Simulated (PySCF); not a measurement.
## Run report: C$_{2}$H$_{5}$AlFN, NMR shielding calculation

The run: NMR shielding calculation of C$_{2}$H$_{5}$AlFN, SMILES CC#[N+][AlH2-][F]. Method and program: GIAO PBE0/pcSseg-1 NMR shielding, non-relativistic, gas phase (PySCF 2.14.0).

The geometry comes from this level: GFN2-xTB, MD frame at 425 fs, 200 K. It belongs to a series of runs on one base structure; here: MD frame at 425 fs, 200 K. Figures and captions count atoms from 1; the log counts them from 0 in places.

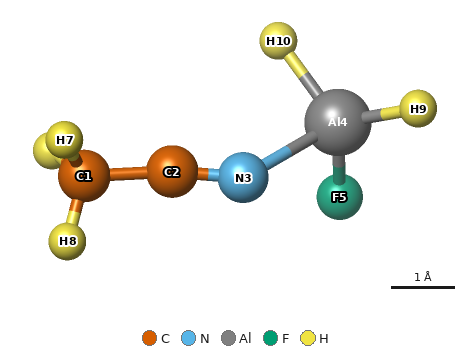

*The structure as given in the input (ball-and-stick view, seen at a tilt; atoms are numbered from 1 in the order of the input). Sticks mark near contacts.*

Bond lengths as drawn: Al–F 1.66 Å, Al–H 1.55 to 1.63 Å, Al–N 2.07 Å, C–C 1.40 Å, C–H 1.08 to 1.13 Å and C–N 1.13 Å.

### Input
```
{"job": {"kind": "nmr", "xc": "PBE0", "basis": "pcSseg-1", "pop": false}, "charge": 0, "multiplicity": 1}
C     -1.988600    -0.305100    -0.305200
C     -0.637500    -0.039900    -0.031200
N      0.400700     0.227500     0.329100
Al     2.304400    -0.528100     0.034500
F      2.283000    -1.505700     1.378400
H     -2.150600    -1.365100    -0.650900
H     -2.328300     0.361700    -1.078100
H     -2.548600    -0.143400     0.606600
H      3.355300     0.613800    -0.032700
H      1.830900    -1.193200    -1.376600
```

The first line tells a small driver script what to run in PySCF; the rest is the geometry in Å.

Launched with:
```bash
OMP_NUM_THREADS=1 python <driver script> task.json out
```

### What the program printed
```
coarse grid: 9048 points
cycle   1  E = -475.7704070121  dE =  3.424e-01  |g| = 6.951e-01  |ddm| = 2.755e+00
cycle   2  E = -475.5857272040  dE =  1.847e-01  |g| = 1.261e+00  |ddm| = 1.293e+00
cycle   3  E = -475.8581353269  dE = -2.724e-01  |g| = 1.442e-01  |ddm| = 8.504e-01
cycle   4  E = -475.8610391937  dE = -2.904e-03  |g| = 8.258e-02  |ddm| = 1.168e-01
cycle   5  E = -475.8624106609  dE = -1.371e-03  |g| = 1.269e-02  |ddm| = 5.110e-02
cycle   6  E = -475.8624420855  dE = -3.142e-05  |g| = 2.545e-03  |ddm| = 8.919e-03
cycle   7  E = -475.8624437230  dE = -1.637e-06  |g| = 3.639e-04  |ddm| = 2.192e-03
final grid: 83768 points
cycle   8  E = -475.8965264297  dE = -2.391e-05  |g| = 4.296e-03  |ddm| = 1.633e-02
cycle   9  E = -475.8965268105  dE = -3.808e-07  |g| = 4.142e-03  |ddm| = 5.540e-03
cycle  10  E = -475.8965308894  dE = -4.079e-06  |g| = 5.598e-04  |ddm| = 2.673e-03
cycle  11  E = -475.8965309356  dE = -4.624e-08  |g| = 3.021e-04  |ddm| = 4.696e-04
cycle  12  E = -475.8965309534  dE = -1.781e-08  |g| = 6.463e-05  |ddm| = 1.678e-04
cycle  13  E = -475.8965309541  dE = -6.696e-10  |g| = 2.117e-05  |ddm| = 4.499e-05
```

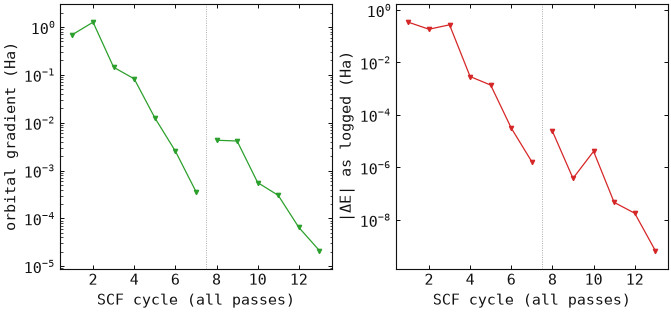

*Convergence of the self-consistent field: orbital gradient and size of the energy change against the SCF cycle. The dotted line marks the change from a coarse to the final integration grid.*

The first 7 cycles use a coarse grid, the final grid takes over at cycle 8, and the field converges after 13 cycles in all.

```
converged SCF energy = -475.8965309541

GIAO shielding tensors (ppm)
atom      isotropic    diamagn.    paramagn.     s11        s22        s33       span
  0 C      187.567     249.963     -62.396    177.798    183.084    201.818     24.020
  1 C       52.727     268.376    -215.649    -59.533    -46.410    264.123    323.655
  2 N       23.945     336.781    -312.835   -126.806   -118.364    317.005    443.810
  3 Al     449.618     793.101    -343.482    381.018    455.105    512.732    131.714
  4 F      366.167     469.785    -103.617    306.817    384.696    406.990    100.173
  5 H       28.412      26.424       1.987     23.912     26.164     35.160     11.248
  6 H       29.826      27.767       2.060     24.932     27.507     37.041     12.110
  7 H       29.419      27.327       2.092     24.492     27.340     36.426     11.934
  8 H       27.622      29.122      -1.500     24.678     25.244     32.944      8.267
  9 H       26.803      29.506      -2.703     23.788     26.276     30.346      6.558
```

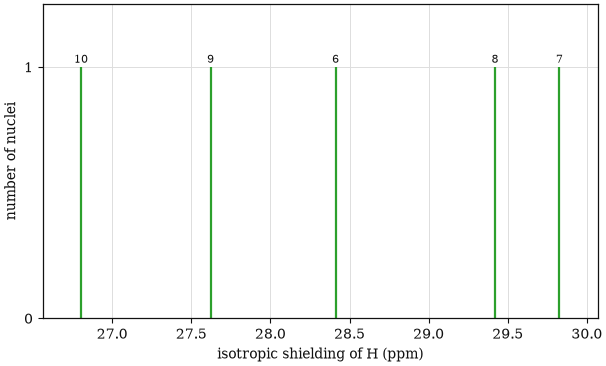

*Isotropic shieldings of the hydrogen nuclei in this fixed geometry, labelled by atom number; shielding grows to the right, so chemical shift grows to the left.*

The least shielded is H10 (26.8 ppm), the most shielded H7 (29.8 ppm).

### Summary

```tsv
quantity	value
outcome	converged
total energy	−475.896531 hartree
HOMO	−7.25 eV
LUMO	−1.03 eV
dipole moment	7.90 D
isotropic shielding, C	52.7 to 187.6 ppm
isotropic shielding, N	23.9 ppm
isotropic shielding, Al	449.6 ppm
isotropic shielding, F	366.2 ppm
isotropic shielding, H	26.8 to 29.8 ppm
hardware	1 CPU thread, shared host
wall time	17 s
peak memory	0.54 GiB
```

Hardware used: one thread of Intel Xeon at 2.5 GHz. The machine was shared with other jobs.
